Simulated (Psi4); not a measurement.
**C3HO (SMILES [CH]=C=C=O) at U-r2SCAN/def2-SVPD**

What is the energy change on altering one bond length of C3HO at U-r2SCAN/def2-SVPD? 

Program for the calculation: Psi4 1.11.

**1. The molecule**

The species is C3HO (5 atoms), meant as a doublet with charge 0. SMILES: `[CH]=C=C=O`. The shape is that of a GFN2-xTB optimisation.

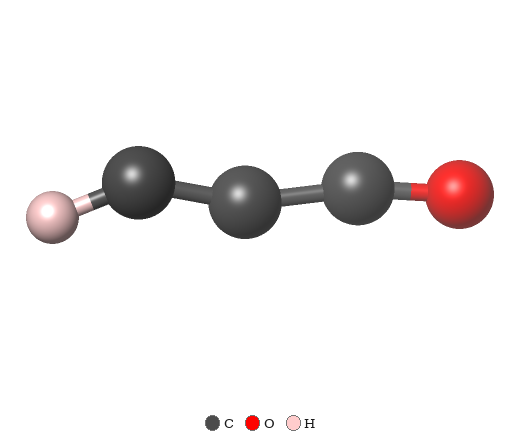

The structure, seen from a chosen angle (carbon dark grey, oxygen red, hydrogen pink).

**2. The energy at U-r2SCAN/def2-SVPD**

calc.inp reads:

```
memory 1600 mb

molecule {
  0 2
  C     -0.223530     1.255810    -0.274060
  C     -0.061950     0.034640    -0.050480
  C      0.402120    -1.089620     0.408370
  O      0.664770    -2.192990     0.702840
  H     -0.781410     1.992160    -0.786660
  symmetry c1
  no_reorient
  no_com
}

set basis def2-SVPD
set reference uks
set puream true
set e_convergence 1e-09
set d_convergence 1e-08
set scf_type pk
set dft_radial_points 99
set dft_spherical_points 590
set maxiter 200

energy_value, wavefunction = energy('r2scan', return_wfn=True)
oeprop(wavefunction, 'QUADRUPOLE', 'MULLIKEN_CHARGES', 'WIBERG_LOWDIN_INDICES', title='R2SCAN')
print_variables()
```

On the command line:

```sh
psi4 -n 1 calc.inp calc.out
```

calc.out:

```text
Psi4 1.11 release

   => Loading Basis Set <=

    Name: DEF2-SVPD
    Role: ORBITAL
    Keyword: BASIS

         ---------------------------------------------------------
                                   SCF
                              UKS Reference
                        1 Threads,   1525 MiB Core
         ---------------------------------------------------------

  ==> Geometry <==

    Molecular point group: c1
    Full point group: C1

    Geometry (in Angstrom), charge = 0, multiplicity = 2:

       Center              X                  Y                   Z               Mass
    ------------   -----------------  -----------------  -----------------  -----------------
         C           -0.223530000000     1.255810000000    -0.274060000000    12.000000000000
         C           -0.061950000000     0.034640000000    -0.050480000000    12.000000000000
         C            0.402120000000    -1.089620000000     0.408370000000    12.000000000000
         O            0.664770000000    -2.192990000000     0.702840000000    15.994914619570
         H           -0.781410000000     1.992160000000    -0.786660000000     1.007825032230

  Running in c1 symmetry.

  Rotational constants: A =     29.01661  B =      0.12464  C =      0.12410 [cm^-1]
  Rotational constants: A = 869896.19778  B =   3736.46516  C =   3720.48770 [MHz]
  Nuclear repulsion =   82.552425548411193

  Charge       = 0
  Multiplicity = 2
  Electrons    = 27
  Nalpha       = 14
  Nbeta        = 13

  ==> Algorithm <==

  SCF Algorithm Type is PK.
  DIIS enabled.
  MOM disabled.
  Fractional occupation disabled.
  Guess Type is SAD.
  Energy threshold   = 1.00e-09
  Density threshold  = 1.00e-08
  Integral threshold = 1.00e-12

  ==> Primary Basis <==

  Basis Set: DEF2-SVPD
    Blend: DEF2-SVPD
    Number of shells: 37
    Number of basis functions: 91
    Number of Cartesian functions: 99
    Spherical Harmonics?: true
    Max angular momentum: 2

  ==> DFT Potential <==

   => LibXC <=

    Version 7.1.2

   => Composite Functional: R2SCAN <=

    r2SCAN Meta-GGA XC Functional  (0.1021/acs.jpclett.0c02405)

    Deriv               =              1
    GGA                 =           TRUE
    Meta                =           TRUE

    Exchange Hybrid     =          FALSE
    MP2 Hybrid          =          FALSE

   => Exchange Functionals <=

    1.0000   XC_MGGA_X_R2SCAN

   => Correlation Functionals <=

    1.0000   XC_MGGA_C_R2SCAN

   => LibXC Density Thresholds  <==

    XC_MGGA_C_R2SCAN:  1.00E-15
    XC_MGGA_X_R2SCAN:  1.00E-11

   => Molecular Quadrature <=

    Radial Scheme          =       TREUTLER
    Pruning Scheme         =           NONE
    Nuclear Scheme         =       TREUTLER

    Blocking Scheme        =         OCTREE
    BS radius alpha        =              1
    Pruning alpha          =              1
    Radial Points          =             99
    Spherical Points       =            590
    Total Points           =         281984
    Total Blocks           =           2087
    Max Points             =            256
    Max Functions          =             90
    Weights Tolerance      =       1.00E-15

  ==> Integral Setup <==

  Using in-core PK algorithm.
   Calculation information:
      Number of atoms:                   5
      Number of AO shells:              37
      Number of primitives:             63
      Number of atomic orbitals:        99
      Number of basis functions:        91

      Integral cutoff                 1.00e-12
      Number of threads:                 1

  Performing in-core PK
  Using 17526782 doubles for integral storage.
  We computed 237371 shell quartets total.
  Whereas there are 247456 unique shell quartets.

  ==> DiskJK: Disk-Based J/K Matrices <==

    J tasked:                  Yes
    K tasked:                   No
    wK tasked:                  No
    Memory [MiB]:              523
    Schwarz Cutoff:          1E-12

  Cached 33.3% of DFT collocation blocks in 0.546 [GiB].

  Minimum eigenvalue in the overlap matrix is 5.6980953824E-05.
  Reciprocal condition number of the overlap matrix is 7.8358410563E-06.
    Using symmetric orthogonalization.

  ==> Pre-Iterations <==

  SCF Guess: Superposition of Atomic Densities via on-the-fly atomic UHF (no occupation information).

   -------------------------
    Irrep   Nso     Nmo
   -------------------------
     A         91      91
   -------------------------
    Total      91      91
   -------------------------

  ==> Iterations <==

                        Total Energy        Delta E     RMS |[F,P]|

   @UKS iter SAD:  -189.30070300207774   -1.89301e+02   0.00000e+00
   @UKS iter   1:  -189.57185446459570   -2.71151e-01   6.65051e-03 ADIIS/DIIS
   @UKS iter   2:  -189.47674591108907    9.51086e-02   8.19310e-03 ADIIS/DIIS
   @UKS iter   3:  -189.71594629093778   -2.39200e-01   3.05785e-03 ADIIS/DIIS
   @UKS iter   4:  -189.75071547247967   -3.47692e-02   1.70651e-03 ADIIS/DIIS
   @UKS iter   5:  -189.76454051268195   -1.38250e-02   4.76399e-04 ADIIS/DIIS
   @UKS iter   6:  -189.76496603144028   -4.25519e-04   3.70670e-04 ADIIS/DIIS
   @UKS iter   7:  -189.76549560181644   -5.29570e-04   3.82391e-05 DIIS
   @UKS iter   8:  -189.76551977419456   -2.41724e-05   2.12087e-05 DIIS
   @UKS iter   9:  -189.76552821329940   -8.43910e-06   8.04200e-06 DIIS
   @UKS iter  10:  -189.76553003155320   -1.81825e-06   4.02122e-06 DIIS
   @UKS iter  11:  -189.76553065506582   -6.23513e-07   1.58311e-06 DIIS
   @UKS iter  12:  -189.76553074211614   -8.70503e-08   6.74712e-07 DIIS
   @UKS iter  13:  -189.76553074591146   -3.79532e-09   1.43904e-07 DIIS
   @UKS iter  14:  -189.76553074601651   -1.05047e-10   7.03132e-08 DIIS
   @UKS iter  15:  -189.76553074603868   -2.21689e-11   2.45023e-08 DIIS
   @UKS iter  16:  -189.76553074604197   -3.29692e-12   5.64737e-09 DIIS
  Energy and wave function converged.

  ==> Post-Iterations <==

   Electrons on quadrature grid:
      Nalpha   =   14.0000000141 ; deviation = 1.414e-08
      Nbeta    =   13.0000000151 ; deviation = 1.513e-08
      Ntotal   =   27.0000000293 ; deviation = 2.927e-08

   @Spin Contamination Metric:   1.579789517E-02
   @S^2 Expected:                7.500000000E-01
   @S^2 Observed:                7.657978952E-01
   @S   Expected:                5.000000000E-01
   @S   Observed:                5.000000000E-01

    Orbital Energies [Eh]
    ---------------------

    Alpha Occupied:

       1A    -19.046381     2A    -10.184335     3A    -10.110920
       4A    -10.092520     5A     -1.079011     6A     -0.783869
       7A     -0.674543     8A     -0.510234     9A     -0.483046
      10A     -0.444528    11A     -0.437419    12A     -0.323930
      13A     -0.311403    14A     -0.176129

    Alpha Virtual:

      15A     -0.136630    16A      0.007206    17A      0.053971
      18A      0.068000    19A      0.082948    20A      0.113405
      21A      0.119244    22A      0.123516    23A      0.157533
      24A      0.167532    25A      0.177411    26A      0.199431
      27A      0.211122    28A      0.236832    29A      0.266763
      30A      0.293981    31A      0.303418    32A      0.303608
      33A      0.307545    34A      0.334873    35A      0.376868
      36A      0.390125    37A      0.396730    38A      0.400583
      39A      0.438895    40A      0.458911    41A      0.460730
      42A      0.512677    43A      0.545859    44A      0.546355
      45A      0.618211    46A      0.627201    47A      0.653170
      48A      0.661568    49A      0.664134    50A      0.690067
      51A      0.718416    52A      0.719418    53A      0.765707
      54A      0.881233    55A      0.920950    56A      0.963245
      57A      0.990321    58A      1.017508    59A      1.045211
      60A      1.069801    61A      1.114801    62A      1.149526
      63A      1.179720    64A      1.351692    65A      1.437033
      66A      1.460886    67A      1.507532    68A      1.550553
      69A      1.615131    70A      1.625981    71A      1.667075
      72A      1.671781    73A      1.791790    74A      1.857463
      75A      1.904122    76A      1.921288    77A      1.926225
      78A      1.983534    79A      2.123871    80A      2.211131
      81A      2.424929    82A      2.600748    83A      2.708787
      84A      2.815791    85A      2.815836    86A      2.863870
      87A      3.249593    88A      3.407444    89A      3.449468
      90A      3.699295    91A      4.007059

    Beta Occupied:

       1A    -19.040522     2A    -10.178074     3A    -10.100057
       4A    -10.094146     5A     -1.070283     6A     -0.773755
       7A     -0.653511     8A     -0.499421     9A     -0.474490
      10A     -0.434489    11A     -0.413146    12A     -0.307932
      13A     -0.290516

    Beta Virtual:

      14A     -0.123713    15A     -0.108278    16A      0.023988
      17A      0.071591    18A      0.083507    19A      0.088913
      20A      0.120547    21A      0.122265    22A      0.132109
      23A      0.166125    24A      0.176643    25A      0.193638
      26A      0.211283    27A      0.220509    28A      0.251463
      29A      0.286128    30A      0.303004    31A      0.314066
      32A      0.315002    33A      0.317001    34A      0.342645
      35A      0.391080    36A      0.404775    37A      0.408787
      38A      0.431915    39A      0.448437    40A      0.469237
      41A      0.474477    42A      0.520846    43A      0.551913
      44A      0.552569    45A      0.638464    46A      0.639277
      47A      0.661879    48A      0.670426    49A      0.671052
      50A      0.707671    51A      0.737144    52A      0.745668
      53A      0.775191    54A      0.891724    55A      0.930483
      56A      0.978346    57A      1.022547    58A      1.029236
      59A      1.056706    60A      1.080079    61A      1.130984
      62A      1.166680    63A      1.197075    64A      1.367964
      65A      1.444547    66A      1.470423    67A      1.519820
      68A      1.570211    69A      1.636020    70A      1.648525
      71A      1.690854    72A      1.701052    73A      1.810243
      74A      1.887861    75A      1.925441    76A      1.940284
      77A      1.943740    78A      2.005706    79A      2.136969
      80A      2.222756    81A      2.446684    82A      2.627188
      83A      2.717452    84A      2.837759    85A      2.838346
      86A      2.880187    87A      3.272863    88A      3.413230
      89A      3.461500    90A      3.717114    91A      4.017415

    Final Occupation by Irrep:
              A
    DOCC [    13 ]
    SOCC [     1 ]
    NA   [    14 ]
    NB   [    13 ]

  @UKS Final Energy:  -189.76553074604197

   => Energetics <=

    Nuclear Repulsion Energy =             82.5524255484111933
    One-Electron Energy =                -419.3988960018699572
    Two-Electron Energy =                 172.0334857779171784
    DFT Exchange-Correlation Energy =     -24.9525460705003859
    Empirical Dispersion Energy =           0.0000000000000000
    VV10 Nonlocal Energy =                  0.0000000000000000
    Total Energy =                       -189.7655307460419749

  UHF NO Occupations:
  HONO-2 :   12  A 1.9988985
  HONO-1 :   13  A 1.9941277
  HONO-0 :   14  A 1.0000000
  LUNO+0 :   15  A 0.0058723
  LUNO+1 :   16  A 0.0011015
  LUNO+2 :   17  A 0.0003462
  LUNO+3 :   18  A 0.0003158

Computation Completed

Properties will be evaluated at   0.000000,   0.000000,   0.000000 [a0]

Properties computed using the SCF density matrix

 Multipole Moments:

 ------------------------------------------------------------------------------------
     Multipole            Electronic (a.u.)      Nuclear  (a.u.)        Total (a.u.)
 ------------------------------------------------------------------------------------

 L = 1.  Multiply by 2.5417464519 to convert [e a0] to [Debye]
 Dipole X            :        -10.2037306            9.8957209           -0.3080097
 Dipole Y            :         27.7339018          -27.1114850            0.6224168
 Dipole Z            :        -10.3876364           10.0893234           -0.2983130
 Magnitude           :                                                    0.7558196

 ------------------------------------------------------------------------------------

	total time  =         99 seconds =       1.65 minutes

Properties will be evaluated at   0.000000,   0.000000,   0.000000 [a0]

Properties computed using the R2SCAN density matrix

 Multipole Moments:

 ------------------------------------------------------------------------------------
     Multipole            Electronic (a.u.)      Nuclear  (a.u.)        Total (a.u.)
 ------------------------------------------------------------------------------------

 L = 1.  Multiply by 2.5417464519 to convert [e a0] to [Debye]
 Dipole X            :        -10.2037306            9.8957209           -0.3080097
 Dipole Y            :         27.7339018          -27.1114850            0.6224168
 Dipole Z            :        -10.3876364           10.0893234           -0.2983130
 Magnitude           :                                                    0.7558196

 L = 2.  Multiply by 1.3450342976 to convert [e a0^2] to [Debye ang]
 Quadrupole XX       :        -35.9204951           19.4229450          -16.4975501
 Quadrupole XY       :         62.1218392          -62.6559621           -0.5341229
 Quadrupole XZ       :        -20.6593448           20.4412366           -0.2181082
 Quadrupole YY       :       -228.5390294          210.8196876          -17.7193418
 Quadrupole YZ       :         66.2455113          -66.5754528           -0.3299415
 Quadrupole ZZ       :        -37.8910778           21.5593951          -16.3316827
 Traceless XX        :         64.8630390          -64.5110642            0.3519748
 Traceless YY        :       -127.7554953          126.8856784           -0.8698170
 Traceless ZZ        :         62.8924563          -62.3746142            0.5178422

 ------------------------------------------------------------------------------------
  Mulliken Charges: (a.u.)
   Center  Symbol    Alpha    Beta     Spin     Total
       1     C     3.52127  2.78607  0.73520 -0.30733
       2     C     2.67099  2.95096 -0.27998  0.37805
       3     C     3.00614  2.61236  0.39377  0.38150
       4     O     4.24998  4.11003  0.13995 -0.36001
       5     H     0.55163  0.54058  0.01105 -0.09221

   Total alpha = 14.00000, Total beta = 13.00000, Total charge =  0.00000

  Wiberg Bond Indices using Orthogonal Lowdin Orbitals:

  Total Bond Index:
  Irrep: 1 Size: 5 x 5

                 1                   2                   3                   4                   5

    1     0.00000000000000     2.30011927374514     0.56805153230931     0.17510271813974     1.06779542824896
    2     2.30011927374514     0.00000000000000     1.77293756919109     0.49339000938355     0.31740114200392
    3     0.56805153230931     1.77293756919109     0.00000000000000     2.83638779135216     0.04519599437011
    4     0.17510271813974     0.49339000938355     2.83638779135216     0.00000000000000     0.01844704266938
    5     1.06779542824896     0.31740114200392     0.04519599437011     0.01844704266938     0.00000000000000

  Alpha Contribution:
  Irrep: 1 Size: 5 x 5

                 1                   2                   3                   4                   5

    1     0.00000000000000     1.16703697566037     0.28400332187006     0.08994407148588     0.57715709119153
    2     1.16703697566037     0.00000000000000     0.96798821954103     0.25309638623125     0.15929443903079
    3     0.28400332187006     0.96798821954103     0.00000000000000     1.38530440363513     0.02297473923834
    4     0.08994407148588     0.25309638623125     1.38530440363513     0.00000000000000     0.01096863152734
    5     0.57715709119153     0.15929443903079     0.02297473923834     0.01096863152734     0.00000000000000

  Beta Contribution:
  Irrep: 1 Size: 5 x 5

                 1                   2                   3                   4                   5

    1     0.00000000000000     1.13308229808476     0.28404821043925     0.08515864665385     0.49063833705743
    2     1.13308229808476     0.00000000000000     0.80494934965006     0.24029362315230     0.15810670297313
    3     0.28404821043925     0.80494934965006     0.00000000000000     1.45108338771703     0.02222125513177
    4     0.08515864665385     0.24029362315230     1.45108338771703     0.00000000000000     0.00747841114204
    5     0.49063833705743     0.15810670297313     0.02222125513177     0.00747841114204     0.00000000000000

  Atomic Valences:

 #  #
 Irrep: 1
      1:    4.111068952443138
      2:    4.883847994323701
      3:    5.222572887222668
      4:    3.523327561544828
      5:    1.448839607292371

  Variable Map:
  ----------------------------------------------------------------------------
  "CURRENT ENERGY"              =>    -189.765530746042
  "CURRENT REFERENCE ENERGY"    =>    -189.765530746042
  "DD SOLVATION ENERGY"         =>       0.000000000000
  "DFT FUNCTIONAL TOTAL ENERGY" =>    -189.765530746042
  "DFT TOTAL ENERGY"            =>    -189.765530746042
  "DFT VV10 ENERGY"             =>       0.000000000000
  "DFT XC ENERGY"               =>     -24.952546070500
  "GRID ELECTRONS ALPHA"        =>      14.000000014139
  "GRID ELECTRONS BETA"         =>      13.000000015130
  "GRID ELECTRONS TOTAL"        =>      27.000000029269
  "NUCLEAR REPULSION ENERGY"    =>      82.552425548411
  "ONE-ELECTRON ENERGY"         =>    -419.398896001870
  "PCM POLARIZATION ENERGY"     =>       0.000000000000
  "PE ENERGY"                   =>       0.000000000000
  "SCF ITERATION ENERGY"        =>    -189.765530746042
  "SCF ITERATIONS"              =>      16.000000000000
  "SCF TOTAL ENERGY"            =>    -189.765530746042
  "TWO-ELECTRON ENERGY"         =>     172.033485777917
  "XC GRID RADIAL POINTS"       =>      99.000000000000
  "XC GRID SPHERICAL POINTS"    =>     590.000000000000
  "XC GRID TOTAL POINTS"        =>  281984.000000000000

  Array Variable Map:
  ----------------------------------------------------------------------------
  "CURRENT DIPOLE"              =>      -0.308009695529 ... -0.298312997632 1 by 3
  "R2SCAN DIPOLE"               =>      -0.308009695529 ... -0.298312997632 1 by 3
  "R2SCAN QUADRUPOLE"           =>     -16.497550054356 ... -16.331682683275 1 by 6
  "SCF DIPOLE"                  =>      -0.308009695529 ... -0.298312997632 1 by 3
  "SCF TOTAL ENERGIES"          =>    -189.300703002078 ... -189.765530746042 1 by 17

    Psi4 run time: 0:01:38.53
```

Wall time 1.7 min (1 thread of AMD EPYC 7R43 (Zen 3), shared host); peak memory 0.9 GiB.

[end of part 1 of 2]
